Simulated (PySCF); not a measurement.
# One shape, several levels: CH3BO (B(CO)H3)

Aim: a comparison of 3 runs (SCS-MP2/6-311+G**, SCS-MP2/def2-TZVPP, GCCSD/LANL2DZ) of CH3BO (B(CO)H3). The job is set up through a Python script.

Program for the calculation: PySCF 2.14.0.

3 further runs of the same task are left out: 3 set aside as unsound or not needed.

**1. The molecule**

The species is CH3BO (6 atoms), meant as a singlet with charge 0. As SMILES, `[H]B([H])([H])<-[C-]#[O+]`. The coordinates come from a GFN2-xTB relaxation.

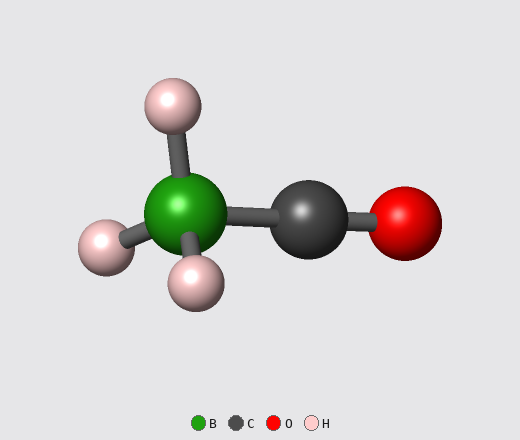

The structure, seen from a chosen angle (boron green, carbon dark grey, oxygen red, hydrogen pink).

**2. A single-point energy at SCS-MP2/6-311+G(d,p) (density fitting with cc-pvdz-jkfit) (run 1)**

File mol.sdf:

```

     RDKit          3D

  6  5  0  0  0  0  0  0  0  0999 V2000
   -0.0132    0.0053   -0.5161 B   0  0  0  0  0  0  0  0  0  0  0  0
    0.0119    0.0079    0.9575 C   0  0  0  0  0  0  0  0  0  0  0  0
    0.0442   -0.0084    2.0992 O   0  0  0  0  0  0  0  0  0  0  0  0
    1.1254    0.0042   -0.8522 H   0  0  0  0  0  0  0  0  0  0  0  0
   -0.5894    0.9825   -0.8623 H   0  0  0  0  0  0  0  0  0  0  0  0
   -0.5789   -0.9914   -0.8260 H   0  0  0  0  0  0  0  0  0  0  0  0
  2  1  1  0
  3  2  3  0
  4  1  1  0
  5  1  1  0
  6  1  1  0
M  CHG  2   1  -1   3   1
M  END
$$$$
```

File input.py:

```python
from pyscf import gto, mp
from rdkit import Chem

rd = Chem.MolFromMolFile('mol.sdf', removeHs=False, sanitize=False)
xyz = rd.GetConformer().GetPositions()
geom = [(a.GetSymbol(), tuple(x)) for a, x in zip(rd.GetAtoms(), xyz)]
for s, x in geom:
    print('%-2s %12.6f %12.6f %12.6f' % (s, *x))

system = gto.M(
    atom=geom,
    max_memory=1860,
    basis='6-311+g**',
    spin=0,
    verbose=4,
)

myscf = system.RHF()
myscf = myscf.density_fit(auxbasis='cc-pvdz-jkfit')
myscf.diis_space = 4
myscf.kernel()

pt = mp.MP2(myscf).run()
energy = myscf.e_tot + 1.2 * pt.e_corr_os + pt.e_corr_ss / 3
print('E(%s) = %.9f' % ('SCS-MP2', energy))
```

The run is started by

```bash
$ OMP_NUM_THREADS=1 python input.py
```

Standard output:

```text
B     -0.013200     0.005300    -0.516100
C      0.011900     0.007900     0.957500
O      0.044200    -0.008400     2.099200
H      1.125400     0.004200    -0.852200
H     -0.589400     0.982500    -0.862300
H     -0.578900    -0.991400    -0.826000

PySCF version 2.14.0

[... 59 lines left out ...]
converged SCF energy = -139.169973007508
[... 1 line left out ...]
******** <class 'pyscf.mp.dfmp2.DFRMP2'> ********
nocc = 11, nmo = 84
E(DFRMP2) = -139.664387452697  E_corr = -0.494414445189009
E(SCS-DFRMP2) = -139.66396807389  E_corr = -0.493995066381931
E_corr(same-spin) = -0.114579539821016
E_corr(oppo-spin) = -0.379834905367994
E(SCS-MP2) = -139.663968074
```

It took 0.82 s on 1 thread of Arm Neoverse V2, shared host; peak memory 0.16 GiB.

**3. A single-point energy at SCS-MP2/def2-TZVPP (density fitting with cc-pvdz-jkfit) (run 2)**

mol.sdf is that of step 2.

File calc.py:

```python
from pyscf import gto, scf, mp
from rdkit import Chem

rd = Chem.MolFromMolFile('mol.sdf', removeHs=False, sanitize=False)
xyz = rd.GetConformer().GetPositions()
geom = [(a.GetSymbol(), tuple(x)) for a, x in zip(rd.GetAtoms(), xyz)]
for s, x in geom:
    print('%-2s %12.6f %12.6f %12.6f' % (s, *x))

mol = gto.M(
    atom=geom,
    max_memory=1860,
    verbose=4,
    spin=0,
    basis='def2-tzvpp',
)

calc0 = scf.RHF(mol)
calc0 = calc0.density_fit(auxbasis='cc-pvdz-jkfit')
calc0.kernel()

pt = mp.MP2(calc0).run()
e_tot = calc0.e_tot + 1.2 * pt.e_corr_os + pt.e_corr_ss / 3
print(f'total energy: {e_tot:.8f} hartree')
```

The run is started by

```bash
$ OMP_NUM_THREADS=1 python calc.py
```

Standard output:

```text
B     -0.013200     0.005300    -0.516100
C      0.011900     0.007900     0.957500
O      0.044200    -0.008400     2.099200
H      1.125400     0.004200    -0.852200
H     -0.589400     0.982500    -0.862300
H     -0.578900    -0.991400    -0.826000

PySCF version 2.14.0

[... 59 lines left out ...]
converged SCF energy = -139.190894698436
[... 1 line left out ...]
******** <class 'pyscf.mp.dfmp2.DFRMP2'> ********
nocc = 11, nmo = 135
E(DFRMP2) = -139.750609755531  E_corr = -0.559715057094832
E(SCS-DFRMP2) = -139.751400810923  E_corr = -0.560506112487222
E_corr(same-spin) = -0.128252256953742
E_corr(oppo-spin) = -0.43146280014109
total energy: -139.75140081 hartree
```

Run time: 1.1 s. Hardware: 1 thread of Arm Neoverse V2, shared host; peak memory 0.17 GiB.

**4. The energy at GCCSD/LANL2DZ (X2C-SO) (run 3)**

File job.py:

```python
from pyscf import gto, scf, cc

mol = gto.M(
    atom=[
    ('B', (-0.013250, 0.005270, -0.516110)),
    ('C', (0.011910, 0.007900, 0.957520)),
    ('O', (0.044170, -0.008430, 2.099160)),
    ('H', (1.125420, 0.004210, -0.852220)),
    ('H', (-0.589380, 0.982500, -0.862300)),
    ('H', (-0.578870, -0.991440, -0.826050)),
],
    basis='lanl2dz',
    max_memory=1860,
    spin=0,
    verbose=4,
)

mf = scf.GHF(mol).x2c1e()
mf.kernel()

mycc = cc.CCSD(mf, frozen=6)
mycc.kernel()
etot = mycc.e_tot
print('E = %.10f Eh' % etot)
mf.analyze()
```

The run is started by

```bash
$ OMP_NUM_THREADS=1 python job.py
```

Standard output:

```text
PySCF version 2.14.0

[... 104 lines left out ...]
MO #4   energy= -11.477309839742   occ= 1
[... 8 lines left out ...]
MO #13  energy= -0.696316859679993 occ= 1
[... 8 lines left out ...]
MO #22  energy= -0.471746008720705 occ= 1
[... 8 lines left out ...]
MO #31  energy= 0.210373458455073  occ= 0
[... 8 lines left out ...]
MO #40  energy= 0.479686268905856  occ= 0
[... 8 lines left out ...]
MO #49  energy= 0.769364383000451  occ= 0
[... 8 lines left out ...]
MO #58  energy= 1.27257521833361   occ= 0
[... 8 lines left out ...]
Dipole moment(X, Y, Z, Debye):  0.00627,  0.02688,  1.37133
[... 14 lines left out ...]
<dir> ComplexWarning: Casting complex values to real discards the imaginary part
```

Wall time 27 s (1 thread of Arm Neoverse V2, shared host); peak memory 0.72 GiB.

**5. All runs side by side**

```tsv
run	level	diis space	integral approximation	energy (Eh)	dipole moment (D) of the reference	HOMO energy (eV)	LUMO energy (eV)	wall time
1	SCS-MP2/6-311+G** (density fitting with cc-pvdz-jkfit)	4	cc-pvdz-jkfit	-139.663968	1.46	-12.92	1.21	0.82 s
2	SCS-MP2/def2-TZVPP (density fitting with cc-pvdz-jkfit)	–	cc-pvdz-jkfit	-139.751401	1.46	-12.92	2.62	1.1 s
3	GCCSD/LANL2DZ (X2C-SO)	–	none	-139.427439	1.37	-12.84	2.32	27 s
```

**6. Results**

```
                                     quantity          value
                          run 3: total energy  -139.42744 Eh
  run 3: dipole moment (Hartree–Fock density)         1.37 D
   run 3: HOMO energy (Hartree–Fock orbitals)      -12.84 eV
   run 3: LUMO energy (Hartree–Fock orbitals)        2.32 eV
 run 3: HOMO–LUMO gap (Hartree–Fock orbitals)       15.16 eV
run 3: correlation energy (6 orbitals frozen)     -284.2 mEh
                         run 3: T1 diagnostic          0.004
```

All runs together took 29 s, the longest 27 s.
